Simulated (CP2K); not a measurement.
# C2H3BFN (SMILES FB1C=NC1) at BLYP-D3(BJ)/DZVP-MOLOPT-SR-GTH (core potential)

What is the vertical ionisation energy of C2H3BFN at BLYP-D3(BJ)/DZVP-MOLOPT-SR-GTH (core potential)? 

The calculation is run with CP2K 2026.2.

3 further runs of the same task are left out: 3 set aside as unsound or not needed.

**1. The molecule**

C2H3BFN: 8 atoms, total charge 0, spin state singlet. As SMILES, `FB1C=NC1`. The shape is that of a PBE0-D4/def2-TZVP optimisation.

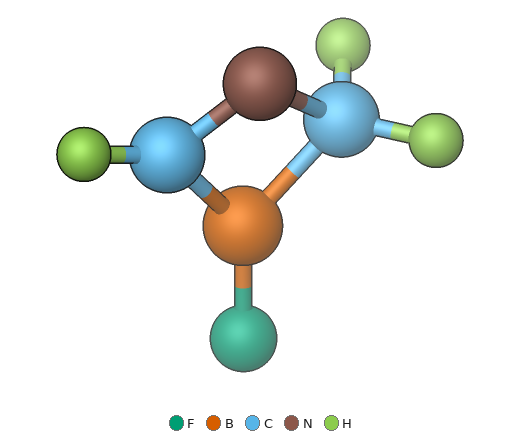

Viewed from a chosen angle; fluorine teal, boron orange, carbon blue, nitrogen brown, hydrogen green.

**2. The energy at BLYP-D3(BJ)/DZVP-MOLOPT-SR-GTH (core potential)**

Contents of molecule.xyz:

```xyz
8

F      0.213200    -1.007300     1.918400
B     -0.024100    -0.304800     0.836200
C      0.319000     1.128500     0.345800
N      0.303900     0.728600    -0.881200
C     -0.301700    -0.640600    -0.682300
H      0.656500     2.120900     0.633900
H      0.257100    -1.432700    -1.186200
H     -1.331600    -0.649700    -1.040300
```

Contents of molecule.inp:

```
&GLOBAL
    PROJECT molecule
    RUN_TYPE ENERGY
    PRINT_LEVEL MEDIUM
&END

&FORCE_EVAL
    METHOD QUICKSTEP
    &DFT
        BASIS_SET_FILE_NAME BASIS_MOLOPT
        POTENTIAL_FILE_NAME GTH_POTENTIALS
        &QS
            METHOD GPW
            EPS_DEFAULT 1.0E-10
        &END
        &MGRID
            CUTOFF 400
            REL_CUTOFF 50
            NGRIDS 4
        &END
        &POISSON
            PERIODIC NONE
            POISSON_SOLVER MULTIPOLE
        &END
        &SCF
            SCF_GUESS ATOMIC
            EPS_SCF 1.0E-06
            MAX_SCF 150
            ADDED_MOS 3
            &DIAGONALIZATION
                ALGORITHM STANDARD
            &END
            &MIXING
                METHOD BROYDEN_MIXING
                ALPHA 0.3
                NBUFFER 8
            &END
        &END
        &XC
            &XC_FUNCTIONAL BLYP
            &END
            &VDW_POTENTIAL
                POTENTIAL_TYPE PAIR_POTENTIAL
                &PAIR_POTENTIAL
                    TYPE DFTD3(BJ)
                    PARAMETER_FILE_NAME dftd3.dat
                    REFERENCE_FUNCTIONAL BLYP
                    R_CUTOFF 15
                &END
            &END
        &END
        &PRINT
            &MOMENTS
                PERIODIC F
                REFERENCE COM
                MAX_MOMENT 1
            &END
            &MO ON
                ENERGIES T
                OCCUPATION_NUMBERS T
                NDIGITS 6
                &EACH
                    QS_SCF 0
                &END
                ADD_LAST NUMERIC
            &END
            &HIRSHFELD OFF
            &END
        &END
    &END
    &SUBSYS
        &CELL
            ABC 9 10.6 10.1
            PERIODIC NONE
        &END
        &TOPOLOGY
            COORD_FILE_NAME molecule.xyz
            COORD_FILE_FORMAT XYZ
            &CENTER_COORDINATES
            &END
        &END
        &KIND F
            BASIS_SET DZVP-MOLOPT-SR-GTH-q7
            POTENTIAL GTH-BLYP-q7
        &END
        &KIND B
            BASIS_SET DZVP-MOLOPT-SR-GTH-q3
            POTENTIAL GTH-BLYP-q3
        &END
        &KIND C
            BASIS_SET DZVP-MOLOPT-SR-GTH-q4
            POTENTIAL GTH-BLYP-q4
        &END
        &KIND N
            BASIS_SET DZVP-MOLOPT-SR-GTH-q5
            POTENTIAL GTH-BLYP-q5
        &END
        &KIND H
            BASIS_SET DZVP-MOLOPT-SR-GTH-q1
            POTENTIAL GTH-BLYP-q1
        &END
    &END
&END
```

On the command line:

```bash
$ OMP_NUM_THREADS=1 cp2k.psmp -i molecule.inp > molecule.out 2>&1
```

The program printed, shortened:

```text
CP2K| version string:                                       CP2K version 2026.2
[...]
 GLOBAL| Method name                                                        CP2K
[...]
 GLOBAL| Run type                                                         ENERGY
[...]
 DFT| Spin restricted Kohn-Sham (RKS) calculation                            RKS
 DFT| Multiplicity                                                             1
[...]
 DFT| Charge                                                                   0
[...]
 FUNCTIONAL| BECKE88:
 FUNCTIONAL| LYP:
[...]
 QS| Method:                                                                 GPW
[...]
 QS| Density cutoff [a.u.]:                                                200.0
[...]
 QS| Relative density cutoff [a.u.]:                                        25.0
[...]
                             - Atoms:                                          8
[...]
                             - Spherical basis functions:                     80
[...]
 Number of electrons:                                                         26
[...]
     1 NoMix/Diag. 0.30E+00    0.8     1.26108806       -49.5532214350 -4.96E+01
[...]
    21 Broy./Diag. 0.30E+00    1.0     0.00000054       -50.0736414007  2.35E-05
  *** SCF run converged in    21 steps ***
[...]
  Overlap energy of the core charge distribution:               0.00000309721612
  Self energy of the core charge distribution:               -126.49173643709975
  Core Hamiltonian energy:                                     37.40922214561826
  Hartree energy:                                              51.72883149717106
  Exchange-correlation energy:                                -12.70919123080036
  Dispersion energy:                                           -0.01077047283053
  Total energy:                                               -50.07364140072519
[...]
                     Mulliken Population Analysis
 #  Atom  Element  Kind  Atomic population                           Net charge
       1     F        1          7.171295                             -0.171295
       2     B        2          2.819545                              0.180455
       3     C        3          3.947461                              0.052539
       4     N        4          5.091813                             -0.091813
       5     C        3          4.151382                             -0.151382
       6     H        5          0.951414                              0.048586
       7     H        5          0.934710                              0.065290
       8     H        5          0.932382                              0.067618
 # Total charge                             26.000000                 -0.000000
[...]
  Dipole moment [Debye]
    X= -0.5638043E+00 Y=  0.1478550E-01 Z=  0.4925452E+00  Total=      0.7487955
 ENERGY| Total FORCE_EVAL ( QS ) energy [hartree]            -50.073641400725194
[...]
```

Wall time 22 s (1 thread of Arm Neoverse V2, shared host); peak memory 1.4 GiB.

**3. The doublet cation**

Contents of run.inp:

```
&GLOBAL
  PROJECT run
  RUN_TYPE ENERGY
  PRINT_LEVEL MEDIUM
&END GLOBAL
&FORCE_EVAL
  METHOD Quickstep
  &DFT
    BASIS_SET_FILE_NAME BASIS_MOLOPT
    POTENTIAL_FILE_NAME GTH_POTENTIALS
    CHARGE 1
    MULTIPLICITY 2
    UKS T
    &QS
      METHOD GPW
      EPS_DEFAULT 1.0E-10
    &END QS
    &MGRID
      CUTOFF 400
      REL_CUTOFF 50
      NGRIDS 4
    &END MGRID
    &POISSON
      PERIODIC NONE
      POISSON_SOLVER MULTIPOLE
    &END POISSON
    &SCF
      SCF_GUESS ATOMIC
      EPS_SCF 1.0E-06
      MAX_SCF 30
      &OT ON
        MINIMIZER DIIS
        PRECONDITIONER FULL_ALL
      &END OT
      &OUTER_SCF
        EPS_SCF 1.0E-06
        MAX_SCF 8
      &END OUTER_SCF
    &END SCF
    &XC
      &XC_FUNCTIONAL BLYP
      &END XC_FUNCTIONAL
      &VDW_POTENTIAL
        POTENTIAL_TYPE PAIR_POTENTIAL
        &PAIR_POTENTIAL
          TYPE DFTD3(BJ)
          PARAMETER_FILE_NAME dftd3.dat
          REFERENCE_FUNCTIONAL BLYP
          R_CUTOFF 15
        &END PAIR_POTENTIAL
      &END VDW_POTENTIAL
    &END XC
    &PRINT
      &MOMENTS
        PERIODIC F
        REFERENCE COM
        MAX_MOMENT 1
      &END MOMENTS
      &MO_CUBES
        NLUMO 1
        NHOMO -1
        WRITE_CUBE F
      &END MO_CUBES
      &HIRSHFELD OFF
      &END HIRSHFELD
    &END PRINT
  &END DFT
  &SUBSYS
    &CELL
      ABC [angstrom] 9 10.6 10.1
      PERIODIC NONE
    &END CELL
    &COORD
      F      0.213200    -1.007300     1.918400
      B     -0.024100    -0.304800     0.836200
      C      0.319000     1.128500     0.345800
      N      0.303900     0.728600    -0.881200
      C     -0.301700    -0.640600    -0.682300
      H      0.656500     2.120900     0.633900
      H      0.257100    -1.432700    -1.186200
      H     -1.331600    -0.649700    -1.040300
    &END COORD
    &TOPOLOGY
      &CENTER_COORDINATES
      &END CENTER_COORDINATES
    &END TOPOLOGY
    &KIND F
      BASIS_SET DZVP-MOLOPT-SR-GTH-q7
      POTENTIAL GTH-BLYP-q7
    &END KIND
    &KIND B
      BASIS_SET DZVP-MOLOPT-SR-GTH-q3
      POTENTIAL GTH-BLYP-q3
    &END KIND
    &KIND C
      BASIS_SET DZVP-MOLOPT-SR-GTH-q4
      POTENTIAL GTH-BLYP-q4
    &END KIND
    &KIND N
      BASIS_SET DZVP-MOLOPT-SR-GTH-q5
      POTENTIAL GTH-BLYP-q5
    &END KIND
    &KIND H
      BASIS_SET DZVP-MOLOPT-SR-GTH-q1
      POTENTIAL GTH-BLYP-q1
    &END KIND
  &END SUBSYS
&END FORCE_EVAL
```

On the command line:

```bash
$ OMP_NUM_THREADS=1 cp2k.psmp -i run.inp > run.out 2>&1
```

The program printed, shortened:

```text
CP2K| version string:                                       CP2K version 2026.2
[...]
 GLOBAL| Method name                                                        CP2K
[...]
 GLOBAL| Run type                                                         ENERGY
[...]
 DFT| Spin unrestricted (spin-polarized) Kohn-Sham calculation               UKS
 DFT| Multiplicity                                                             2
[...]
 DFT| Charge                                                                   1
[...]
 FUNCTIONAL| BECKE88:
 FUNCTIONAL| LYP:
[...]
 QS| Method:                                                                 GPW
[...]
 QS| Density cutoff [a.u.]:                                                200.0
[...]
 QS| Relative density cutoff [a.u.]:                                        25.0
[...]
                             - Atoms:                                          8
[...]
                             - Spherical basis functions:                     80
[...]
 Number of electrons:                                                         13
[...]
     1 OT DIIS     0.15E+00    1.5     0.11773619       -47.0368733312 -4.70E+01
[...]
     5 OT DIIS     0.15E+00    1.7     0.00000078       -49.7225261765 -1.66E-09
  *** SCF run converged in     5 steps ***
[...]
  Overlap energy of the core charge distribution:               0.00000309721612
  Self energy of the core charge distribution:               -126.49173643709975
  Core Hamiltonian energy:                                     36.98224006165532
  Hartree energy:                                              52.16602700042885
  Exchange-correlation energy:                                -12.36828942582088
  Dispersion energy:                                           -0.01077047283053
  Total energy:                                               -49.72252617645086
[...]
  Dipole moment [Debye]
    X= -0.5969802E+00 Y=  0.2031868E+01 Z= -0.2206834E+01  Total=      3.0585924
[...]
 HOMO - LUMO gap [eV] :    1.286444
 ENERGY| Total FORCE_EVAL ( QS ) energy [hartree]            -49.722526176450863
[...]
```

Run time: 60 s. Hardware: 1 thread of Arm Neoverse V2, shared host; peak memory 1 GiB.

**4. What came out**

At BLYP-D3(BJ)/DZVP-MOLOPT-SR-GTH (core potential):

| quantity | value |
| --- | --- |
| singlet C2H3BFN: total energy | -50.07364 Eh |
| singlet C2H3BFN: dipole moment | 0.75 D |
| singlet C2H3BFN: HOMO energy | -5.97 eV |
| singlet C2H3BFN: LUMO energy | -2.53 eV |
| singlet C2H3BFN: HOMO–LUMO gap | 3.44 eV |
| singlet C2H3BFN: dispersion energy | -28.28 kJ/mol |
| doublet cation: total energy | -49.72253 Eh |
| doublet cation: HOMO energy (highest over α and β) | -14.33 eV |
| doublet cation: LUMO energy (lowest over α and β) | -13.05 eV |
| doublet cation: dispersion energy | -28.28 kJ/mol |
| doublet cation: ⟨S²⟩ | 0.757 |
| vertical ionisation energy (to the doublet cation) | 9.554 eV |

**Reading.** The vertical ionisation energy comes to 9.55 eV (220 kcal/mol). The negative HOMO energy of the first species, 5.97 eV, lies 3.59 eV below that difference.
